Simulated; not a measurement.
**interstitial O in Si: molecular dynamics**

Purpose: to see whether the interstitial stays in its void or moves on. The start is relaxed first. Runs: 150 steps of 1 fs under a Nosé-Hoover thermostat at 1800 K; 100 steps of 1 fs at constant energy, with velocities drawn for 1260 K. The host cell (diamond) has 16 atoms; the extra atom is the last.

All numbers below are computed with an electronic-structure code (DFT PBE+D3(BJ), plane waves, PAW, scalar-relativistic, collinear spin).

## (1) The starting structure

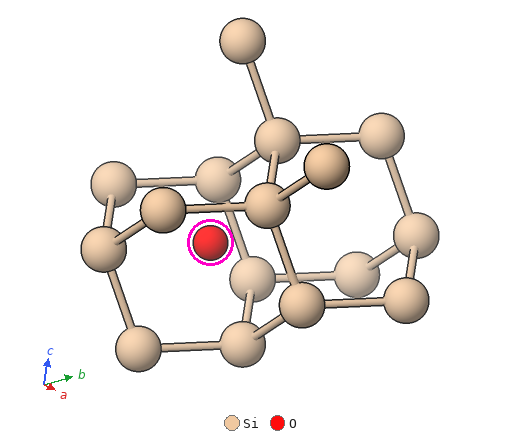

The starting structure, seen slightly off an axis (silicon light orange, oxygen red). Each atom of the cell is drawn once, at one copy chosen for all pictures, so bonds across the cell's faces may be missing. Ringed: O17.

Its coordinates follow in the input file.

## (2) Relaxing the start

input.yaml reads:

```yaml
crystal:
  lattice:
    - [0.0, 5.43, 5.43]
    - [5.43, 0.0, 5.43]
    - [5.43, 5.43, 0.0]
  atoms:
    - { symbol: Si, position: [0.0, 0.0, 0.0] }
    - { symbol: Si, position: [0.125, 0.125, 0.125] }
    - { symbol: Si, position: [0.0, 0.0, 0.5] }
    - { symbol: Si, position: [0.125, 0.125, 0.625] }
    - { symbol: Si, position: [0.0, 0.5, 0.0] }
    - { symbol: Si, position: [0.125, 0.625, 0.125] }
    - { symbol: Si, position: [0.0, 0.5, 0.5] }
    - { symbol: Si, position: [0.125, 0.625, 0.625] }
    - { symbol: Si, position: [0.5, 0.0, 0.0] }
    - { symbol: Si, position: [0.625, 0.125, 0.125] }
    - { symbol: Si, position: [0.5, 0.0, 0.5] }
    - { symbol: Si, position: [0.625, 0.125, 0.625] }
    - { symbol: Si, position: [0.5, 0.5, 0.0] }
    - { symbol: Si, position: [0.625, 0.625, 0.125] }
    - { symbol: Si, position: [0.5, 0.5, 0.5] }
    - { symbol: Si, position: [0.625, 0.625, 0.625] }
    - { symbol: O, position: [0.8769608, 0.8816023, 0.379944], spin: 1.0 }
magnetization:
  spin_polarized: true
basis:
  ecutwfc: 420.0
kpoints:
  mp_grid: { grid: [2, 2, 2] }
hamiltonian:
  xc: pbe
  dispersion: d3bj
  pseudopotentials: { kind: paw, paw: { folder: soft_1 } }
scf:
  occupations: { method: fermi_dirac, width: 0.05 }
  lower_state_search: "off"
relax:
  f_tol: 0.08
  max_steps: 25
  adjacent_minimum: "off"
```

Command:

```console
$ dft run input.yaml --threads 1 --pin off --max-ram 3072MiB --backend cpu --events-out ev --progress --plain --runs-dir out
```

What it wrote, shortened:

```text
Warning: RAYON_NUM_THREADS=1 ignored (pool sized by the plan → 1); use --threads N
[...]
Pseudopotentials: kind: paw
Pseudopotential: Si, paw, valence charge 4, recommended cutoff 420 eV (normal), <dir>
Pseudopotential: O, paw, valence charge 6, recommended cutoff 420 eV (normal), <dir>
Functional definition: PBE
[...]
Crystal: 17 atoms, lattice volume = 320.206 Å³
Basis set: ecut = 420 eV, 6231 PW (Γ), exchange–correlation on 108×108×108 points (8 copies of the dense FFT grid, shifted against one another)
Bands: 53, of which v1, the nominal top of the filled ones, is band 35 counted from 1 (34 counted from 0)
Symmetry: 1 space group operations
Space group: P1 (ITA 1), of the structure as read, at distance tolerance 6.8e-5 Å
[...]
spin-set hold released at iteration 8 (site moments contracting): the magnetisation degrees of freedom join the quasi-Newton model from the next iteration; the mixer history was flushed
[...]
relax step   1: F+E_penalty+E_count = -10740.64696658 eV  Δ(F+E_penalty+E_count) = +0.000e0 eV  max|allowed force component| = 4.275e-1 eV/Å  Δτ_max = 0.0000 Å  (13 SCF iters, dr2 threshold 1.00e-4 eV, accepted)
[...]
relax step   2: F+E_penalty+E_count = -10740.71759436 eV  Δ(F+E_penalty+E_count) = -7.063e-2 eV  max|allowed force component| = 4.390e-1 eV/Å  Δτ_max = 0.0290 Å  (8 SCF iters, dr2 threshold 1.14e-5 eV, accepted)
[...]
spin=Collinear: Kerker preconditioning applied to the charge; magnetization (m = ρ↑ − ρ↓) channel mixes plain (no charge-response kernel on spin).
```

## (3) The output, continued: start relaxed

Output, continued:

```text
WARN: the starting moments were not kept: the SCF closed with an absolute magnetisation of 1.5e-4 μB, where they sum to 1 μB in size (1 site). That is at most 0.1 of that sum. Measured as dr2_m measures the in/out step, that magnetisation stands 1.9e-9 eV from none, at or under the dr2_threshold of 1.2e-5 eV: it is no larger than a step whose dr2_m would equal this threshold. The system may hold no moment; this SCF shows only that its start led to no more than that. This SCF took its magnetisation from the state that an earlier stage of the run handed on, and the starting moments (crystal.atoms[].spin, magnetization.per_species, magnetization.initial_magnetization, or on a non-collinear deck that types none of these the spinor_matrix: blocks that start its atoms; where the total moment is fixed, keep their sum and leave initial_magnetization as it is) reach it only through that state. Under a hybrid functional, moments that its semilocal warm-up loses can be held through it (magnetization.spin_locking: {lock_spins: true, release_at_the_exchange_loop: true}, refused in a deck that types no crystal.atoms[].spin or magnetization.per_species, and beside md: or magnetic_configurations:, beside output.atomic_orbital_hamiltonian at one k-point under exchange of full range, and beside output.current_voltage). To try another start, change the starting moments or, where the run itself opened from a saved state (the deck's checkpoint.read, a session's seed or a resume), run it without that state.
WARN: dispersion: an atom stands within reach of a switch of its C6 between two reference coordination numbers of its element: through that C6 alone, e_disp changes by 0.025 eV or more while the distances to its neighbours run over a stretch of 0.05 Å that contains this geometry (sites counted from 0 in the run's list of atoms or, in a supercell that it derives, in that cell's: here a list of 17) — site 3 (Si): coordination number 3.643 (about 3.45 to 3.83 with every neighbour 0.05 Å farther or nearer), switch near 3.404 between the references 3.868 (weight 0.85) and 2.941 (weight 0.15), e_disp changing by some 0.04 eV. This is how the published method behaves, and the energy and the forces stay consistent. Where you compare this geometry's total energy with another's, compare their components.e_disp too, and, where the geometries are yours to choose, keep both on one side of the switch, which a site's coordination number tells: a relaxation that ends in reach of it can search the other side under relax.adjacent_minimum: search, except where no move that the cell, the constraints and the symmetry allow carries the atom there
relax step   3: F+E_penalty+E_count = -10741.11027965 eV  Δ(F+E_penalty+E_count) = -3.927e-1 eV  max|allowed force component| = 8.566e-1 eV/Å  Δτ_max = 0.1904 Å  (10 SCF iters, dr2 threshold 1.20e-5 eV, accepted)
[... from here on, the SCF cycles and remarks between the steps are left out ...]
relax step   4: F+E_penalty+E_count = -10740.92562294 eV  Δ(F+E_penalty+E_count) = +1.847e-1 eV  max|allowed force component| = 3.719e0 eV/Å  Δτ_max = 0.1957 Å  (7 SCF iters, dr2 threshold 1.00e-4 eV, rejected (line search))
relax step   5: F+E_penalty+E_count = -10741.33552546 eV  Δ(F+E_penalty+E_count) = -2.252e-1 eV  max|allowed force component| = 8.347e-1 eV/Å  Δτ_max = 0.0955 Å  (11 SCF iters, accepted)
relax step   6: F+E_penalty+E_count = -10741.49396522 eV  Δ(F+E_penalty+E_count) = -1.584e-1 eV  max|allowed force component| = 6.898e-1 eV/Å  Δτ_max = 0.0978 Å  (7 SCF iters, dr2 threshold 1.00e-4 eV, accepted)
relax step   7: F+E_penalty+E_count = -10741.64554526 eV  Δ(F+E_penalty+E_count) = -1.516e-1 eV  max|allowed force component| = 7.076e-1 eV/Å  Δτ_max = 0.1500 Å  (7 SCF iters, dr2 threshold 1.00e-4 eV, accepted)
relax step   8: F+E_penalty+E_count = -10741.79514299 eV  Δ(F+E_penalty+E_count) = -1.496e-1 eV  max|allowed force component| = 2.319e-1 eV/Å  Δτ_max = 0.1947 Å  (7 SCF iters, dr2 threshold 1.00e-4 eV, accepted)
relax step   9: F+E_penalty+E_count = -10741.90867446 eV  Δ(F+E_penalty+E_count) = -1.135e-1 eV  max|allowed force component| = 4.424e-1 eV/Å  Δτ_max = 0.2000 Å  (10 SCF iters, accepted)
relax step  10: F+E_penalty+E_count = -10742.01226997 eV  Δ(F+E_penalty+E_count) = -1.036e-1 eV  max|allowed force component| = 6.045e-1 eV/Å  Δτ_max = 0.1976 Å  (7 SCF iters, dr2 threshold 2.10e-5 eV, accepted)
relax step  11: F+E_penalty+E_count = -10742.19316288 eV  Δ(F+E_penalty+E_count) = -1.809e-1 eV  max|allowed force component| = 8.916e-1 eV/Å  Δτ_max = 0.1903 Å  (7 SCF iters, dr2 threshold 1.00e-4 eV, accepted)
relax step  12: F+E_penalty+E_count = -10742.40418986 eV  Δ(F+E_penalty+E_count) = -2.110e-1 eV  max|allowed force component| = 8.494e-1 eV/Å  Δτ_max = 0.1905 Å  (7 SCF iters, dr2 threshold 1.00e-4 eV, accepted)
relax step  13: F+E_penalty+E_count = -10742.60300087 eV  Δ(F+E_penalty+E_count) = -1.988e-1 eV  max|allowed force component| = 3.128e0 eV/Å  Δτ_max = 0.1731 Å  (7 SCF iters, dr2 threshold 1.00e-4 eV, accepted)
relax step  14: F+E_penalty+E_count = -10743.37285715 eV  Δ(F+E_penalty+E_count) = -7.699e-1 eV  max|allowed force component| = 2.728e0 eV/Å  Δτ_max = 0.1946 Å  (7 SCF iters, dr2 threshold 1.00e-4 eV, accepted)
relax step  15: F+E_penalty+E_count = -10743.85584808 eV  Δ(F+E_penalty+E_count) = -4.830e-1 eV  max|allowed force component| = 6.534e-1 eV/Å  Δτ_max = 0.1938 Å  (7 SCF iters, dr2 threshold 1.00e-4 eV, accepted)
relax step  16: F+E_penalty+E_count = -10744.06702289 eV  Δ(F+E_penalty+E_count) = -2.112e-1 eV  max|allowed force component| = 2.527e-1 eV/Å  Δτ_max = 0.2000 Å  (7 SCF iters, dr2 threshold 2.67e-5 eV, accepted)
relax step  17: F+E_penalty+E_count = -10744.08140939 eV  Δ(F+E_penalty+E_count) = -1.439e-2 eV  max|allowed force component| = 1.279e-1 eV/Å  Δτ_max = 0.2000 Å  (9 SCF iters, accepted)
preconditioner: auto → Resta (q_TF=auto, 2.118 Å⁻¹)  ε∞=5.4  [insulator: Δε(μ)=0.496 eV  Ē_g=8.173 eV  σ=0.050 eV  W_gap=0.99  n_scr=58 (ndim 8)  ℏωp=17.1 eV  f_vac=0.000  D(μ)=0.09/eV (n_scr^D=0)  ε∞_Penn≈5.4]
spin=Collinear: Resta preconditioning applied to the charge; magnetization (m = ρ↑ − ρ↓) channel mixes plain (no charge-response kernel on spin).
the starting moments were not kept: the SCF closed with an absolute magnetisation of 3.7e-6 μB, where they sum to 1 μB in size (1 site). That is at most 0.1 of that sum. Measured as dr2_m measures the in/out step, that magnetisation stands 1.1e-12 eV from none, at or under the dr2_threshold of 1.0e-7 eV: it is no larger than a step whose dr2_m would equal this threshold.
relax step  18: F+E_penalty+E_count = -10744.08868349 eV  Δ(F+E_penalty+E_count) = -7.274e-3 eV  max|allowed force component| = 4.833e-2 eV/Å  Δτ_max = 0.0818 Å  (8 SCF iters, accepted)
Magnetization: 0.0000 μB (35.0000 up, 35.0000 down)
Absolute magnetization: 0.0000 μB (∫|ρ↑−ρ↓|, with the PAW one-centre terms)
Spin contamination: 0.0000 ħ² per cell (⟨S²⟩ above its minimum at these occupations)
Per-site moments (μB) at R_I (Å): [(-1.3170149041278898e-8, 0.9698506548088273), (8.938936935903003e-9, 0.9695029012802991), (-4.958515263801444e-9, 0.96040517791932), (4.885402881188127e-8, 0.9560238919010086), (-2.130510827019585e-9, 0.9687077511292829), (3.4619507111823745e-9, 0.9687077511292829), (8.802945594537612e-9, 0.9691449789742326), (-1.657591216078616e-8, 0.9668539907075471), (-8.042697056003453e-9, 0.9551906861617759), (6.284550162195666e-8, 0.9599061718756484), (4.9404109562150565e-9, 0.6874342017215769), (2.0207285657081953e-8, 0.6858695845797385), (5.317255396931885e-9, 0.9668100631967547), (-8.064855401982841e-9, 0.9687630609110297), (8.081472867171344e-8, 0.9548274575810494), (-5.2836672752415774e-8, 0.954865002681747), (-4.5776166302163395e-7, 0.6858695845797385)]
Free energy (F): -10744.088683 eV
Harris-Foulkes:  -10744.088683 eV  (|F-HF|=7.69e-10)
[...]
Internal energy: -10744.087324 eV  (E = F + TS)
E sigma→0 (E₀):  -10744.088004 eV
Entropy (-TS):   -0.001359 eV (-0.080 meV/atom)
Fermi energy:    6.607060 eV
--- Per-component energies (eV) ---
  E_band       = 65.931231
  E_kinetic    = 831.119589
  E_local      = -990.674399  (includes V_loc(G=0)·N_el)
  E_nonlocal   = 417.821474
  E_hartree    = 368.202848
  E_xc         = -976.919855
  E_vxc        = -858.120496  (∫ρ·V_xc dr)
  E_paw        = -8349.549501  (= ΣΔE_a)
  E_vpaw       = -70.622044  (= ΣTr[D̂ρ^β])
  E_aug_tail   = 0.001388  (compensation charges beyond the density's cutoff)
  E_ewald      = -2038.870138
  E_disp       = -5.218730  (pairwise vdW)
  E_smearing   = -0.001359  (= −TS)
  E_closure    = -0.000000  (closes the sum)
  Σ components = -10744.088683   (vs F -10744.088683, Δ=0.00e0)
--- Forces (eV/Å), atoms counted from 1 ---
  atom   1  Si    -0.00635462    -0.00227763     0.00360432
  atom   2  Si    -0.00978711    -0.00257974    -0.00553608
  atom   3  Si     0.00756608     0.02073445     0.01654698
  atom   4  Si    -0.00556876     0.00054664    -0.00974329
  atom   5  Si    -0.00019185     0.00287882     0.00632207
  atom   6  Si     0.00284821     0.00516738     0.00384100
  atom   7  Si    -0.01014709     0.00524455     0.00186995
  atom   8  Si     0.00086934    -0.00487398     0.00059429
  atom   9  Si     0.00564885     0.00654931     0.00065228
  atom  10  Si    -0.00706622     0.00585595     0.00175769
  atom  11  Si     0.00276042    -0.01284415     0.02771450
  atom  12  Si     0.00209926    -0.00121856    -0.00241762
  atom  13  Si     0.00442206    -0.00657942    -0.00081129
  atom  14  Si    -0.01212055    -0.00351490    -0.00296530
  atom  15  Si     0.00747627     0.00341040    -0.00783345
  atom  16  Si     0.02469519     0.01697091     0.01473028
  atom  17  O     -0.00713899    -0.03347654    -0.04832833
  max |Σ_I F_I| component: 1.05e-5 eV/Å
--- Relaxed structure (18 steps of the walk, 17 accepted, 0 SCFs on fresh bases) ---
  F+E_penalty+E_count = -10744.08868349 eV   max|allowed force component| = 4.833e-2 eV/Å
  atoms:
    - { symbol: Si, position: [-0.00045956922540461593, -0.006302071076069783, 0.005058730080585375] }
    - { symbol: Si, position: [0.12819339136127966, 0.11321105718989867, 0.13274094643230372] }
    - { symbol: Si, position: [0.04518824178600167, 0.0003728290926875433, 0.5075569332642369] }
    - { symbol: Si, position: [0.15763658192019303, 0.133984910381155, 0.633520415126878] }
    - { symbol: Si, position: [0.00600560096964331, 0.4880312651316115, 0.003502701066825459] }
    - { symbol: Si, position: [0.1274226574391289, 0.6187423330455095, 0.1258633990763665] }
    - { symbol: Si, position: [0.004500508759979149, 0.5073943546545492, 0.5001568878403855] }
    - { symbol: Si, position: [0.1309996277947441, 0.6272978677896057, 0.6293228914502655] }
    - { symbol: Si, position: [0.4996085883752501, -0.026969079356382986, -0.023579397964268112] }
    - { symbol: Si, position: [0.6242158064102848, 0.10582918179804868, 0.09039698785049355] }
    - { symbol: Si, position: [0.5135944665278473, -0.02468021074770707, 0.461278421330065] }
    - { symbol: Si, position: [0.6741019267713078, 0.1254108545633163, 0.6196352666194054] }
    - { symbol: Si, position: [0.5015719077420148, 0.4789057396402019, -0.00017537354526375726] }
    - { symbol: Si, position: [0.631928615355185, 0.59919892437896, 0.12470148199299369] }
    - { symbol: Si, position: [0.5043444761948283, 0.4900599352913806, 0.5004883539484821] }
    - { symbol: Si, position: [0.6286589213040867, 0.6093730871818106, 0.6261296694949163] }
    - { symbol: O, position: [0.6994490505136299, 1.041741321041426, 0.44334568593532964] }
```

It took 4.2 min on 1 thread of Arm Neoverse V2, shared host; peak memory 0.66 GiB.

Step by step:

| step | energy from step 1 (eV/cell) | largest force component (eV/Å) |
| --- | --- | --- |
| 1 | 0.0000 | 0.4275 |
| 2 | -0.0706 | 0.4390 |
| 3 | -0.4633 | 0.8566 |
| 4x | -0.2787 | 3.7191 |
| 5 | -0.6886 | 0.8347 |
| 6 | -0.8470 | 0.6898 |
| 7 | -0.9986 | 0.7076 |
| 8 | -1.1482 | 0.2319 |
| 9 | -1.2617 | 0.4424 |
| 10 | -1.3653 | 0.6045 |
| 11 | -1.5462 | 0.8916 |
| 12 | -1.7572 | 0.8494 |
| 13 | -1.9560 | 3.1283 |
| 14 | -2.7259 | 2.7279 |
| 15 | -3.2089 | 0.6534 |
| 16 | -3.4201 | 0.2527 |
| 17 | -3.4344 | 0.1279 |
| 18 | -3.4417 | 0.0483 |

Step 1 is the start. 1 step was tried and not accepted (marked x).

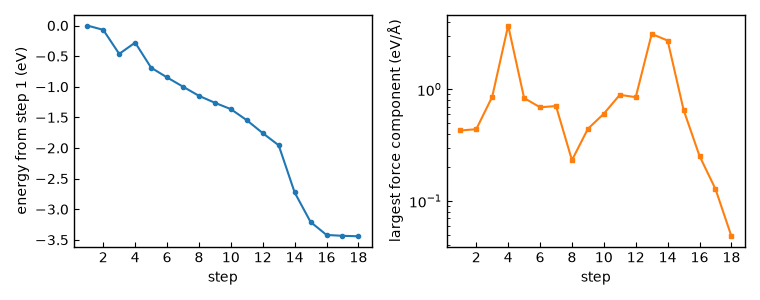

How energy and force went from step to step.

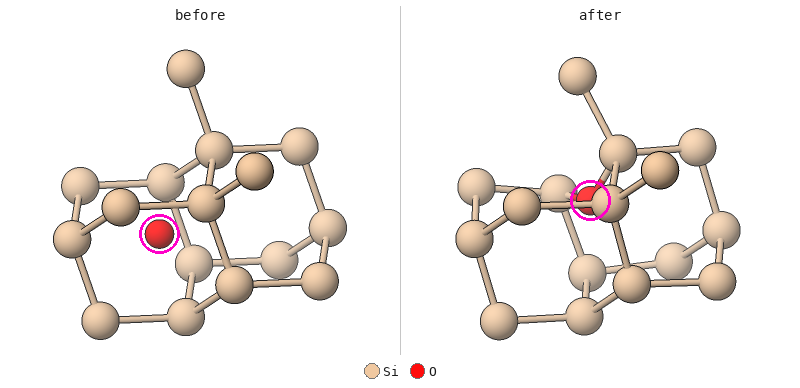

The structure before (left) and after (right), drawn at the same scale. Each atom of the cell is drawn once, at one copy chosen for all pictures, so bonds across the cell's faces may be missing.

Largest move: O17, 1.37 Å.

## (4) Run 1

150 steps of 1 fs under a Nosé-Hoover thermostat at 1800 K, from the relaxed start.

input.yaml reads:

```yaml
crystal:
  lattice:
    - [0.0, 5.43, 5.43]
    - [5.43, 0.0, 5.43]
    - [5.43, 5.43, 0.0]
  atoms:
    - { symbol: Si, position: [-0.00045957, -0.00630207, 0.00505873] }
    - { symbol: Si, position: [0.12819339, 0.11321106, 0.13274095] }
    - { symbol: Si, position: [0.04518824, 0.00037283, 0.50755693] }
    - { symbol: Si, position: [0.15763658, 0.13398491, 0.63352042] }
    - { symbol: Si, position: [0.0060056, 0.48803127, 0.0035027] }
    - { symbol: Si, position: [0.12742266, 0.61874233, 0.1258634] }
    - { symbol: Si, position: [0.00450051, 0.50739435, 0.50015689] }
    - { symbol: Si, position: [0.13099963, 0.62729787, 0.62932289] }
    - { symbol: Si, position: [0.49960859, -0.02696908, -0.0235794] }
    - { symbol: Si, position: [0.62421581, 0.10582918, 0.09039699] }
    - { symbol: Si, position: [0.51359447, -0.02468021, 0.46127842] }
    - { symbol: Si, position: [0.67410193, 0.12541085, 0.61963527] }
    - { symbol: Si, position: [0.50157191, 0.47890574, -0.00017537] }
    - { symbol: Si, position: [0.63192862, 0.59919892, 0.12470148] }
    - { symbol: Si, position: [0.50434448, 0.49005994, 0.50048835] }
    - { symbol: Si, position: [0.62865892, 0.60937309, 0.62612967] }
    - { symbol: O, position: [0.69944905, 1.04174132, 0.44334569] }
magnetization:
  spin_polarized: true
basis:
  ecutwfc: 420.0
kpoints:
  mp_grid: { grid: [2, 2, 2] }
hamiltonian:
  xc: pbe
  dispersion: d3bj
  pseudopotentials: { kind: paw, paw: { folder: soft_1 } }
scf:
  occupations: { method: fermi_dirac, width: 0.05 }
  lower_state_search: "off"
  max_iter: 95
md:
  timestep: 1
  n_steps: 150
  ensemble: nvt_nose_hoover
  temperature: 1800.0
  initial_velocities: maxwell_boltzmann
  seed: 620913
  nose_hoover: { tau: 3.0, chain_length: 1 }
```

Command:

```console
$ dft run input.yaml --threads 1 --pin off --max-ram 3072MiB --backend cpu --events-out ev --progress --plain --runs-dir out
```

What it wrote, shortened:

```text
Warning: md: disabling space-group detection — thermal motion breaks the input geometry's symmetry, so no spatial operation reduces the k-mesh or symmetrises the density; time reversal is kept, so that k and −k are solved as one point where they differ and the mesh holds both, and exact [...]
Warning: RAYON_NUM_THREADS=1 ignored (pool sized by the plan → 1); use --threads N
[...]
[... 4 set-up lines as earlier in the session ...]
[...]
spin=Collinear: Resta preconditioning applied to the charge; magnetization (m = ρ↑ − ρ↓) channel mixes plain (no charge-response kernel on spin).
[...]
md step     0: t =     0.00 fs  T =  1800.0 K  F+E_penalty+E_count = -10744.08868345 eV  E_kin = 3.722688 eV  conserved = -10740.36599548 eV  (12 SCF iters)
[...]
spin=Collinear: Resta preconditioning applied to the charge; magnetization (m = ρ↑ − ρ↓) channel mixes plain (no charge-response kernel on spin).
[...]
SCF iter   5: F=—  HF=-10744.070152 eV  |F-HF|=—  |Δ(HF+E_count)|=   2.01e-6  Δρ=9.93e-6 (↑9.93e-6 ↓9.93e-6)  dr2=1.41e-6  dr2_m=0.00e0  M=0.000 μB ∫|m|=0.000 μB  β_m=0.73  ethr=3.20e-8  ⟨swp⟩=2.0  Hψ=663  notcnv=0  defer=1
```

## (5) The output, continued: dynamics from the start

The log, continued, shortened:

```text
SCF iter   6: F=—  HF=-10744.070152 eV  |F-HF|=—  |Δ(HF+E_count)|=   2.73e-7  Δρ=2.47e-6 (↑2.47e-6 ↓2.47e-6)  dr2=1.23e-7  dr2_m=0.00e0  M=0.000 μB ∫|m|=0.000 μB  β_m=0.87  ethr=2.02e-9  ⟨swp⟩=2.0  Hψ=681  notcnv=0  defer=1
[...]
md step     1: t =     1.00 fs  T =  1791.3 K  F+E_penalty+E_count = -10744.07015187 eV  E_kin = 3.704683 eV  conserved = -10740.36597823 eV  (7 SCF iters)
[...]
md step     8: t =     8.00 fs  T =  1681.4 K  F+E_penalty+E_count = -10743.04214178 eV  E_kin = 3.477485 eV  conserved = -10740.36350659 eV  (7 SCF iters)
[...]
WARN: dispersion: an atom stands within reach of a switch of its C6 between two reference coordination numbers of its element: through that C6 alone, e_disp changes by 0.025 eV or more while the distances to its neighbours run over a stretch of 0.05 Å that contains this geometry (sites [...]
  atom   1  Si     1.03856951    -0.52175217     0.88666973
  atom   2  Si     0.37730954    -0.97655569    -0.45532806
  atom   3  Si     0.58557726    -0.57818416     0.21788987
  atom   4  Si    -0.96686751    -1.03283733    -3.67870848
  atom   5  Si    -0.90863244     0.97984188     0.65000380
  atom   6  Si    -1.79790613    -0.69742604    -0.54460308
  atom   7  Si     1.04580070     1.96118254     0.08980983
  atom   8  Si    -1.54181731     0.17740062    -0.31908294
[...]
--- MD trajectory: 150 steps, t = 0.0 → 150.0 fs ---
  final state: T = 1699.2 K   F+E_penalty+E_count = -10735.01816880 eV   E_kin = 3.514295 eV
  conserved energy: peak-to-peak 7.461e-3 eV (4.389e-4 eV/atom) over 150.0 fs
```

It took 14 min on 1 thread of Arm Neoverse V2, shared host; peak memory 0.62 GiB.

[end of part 1 of 3]
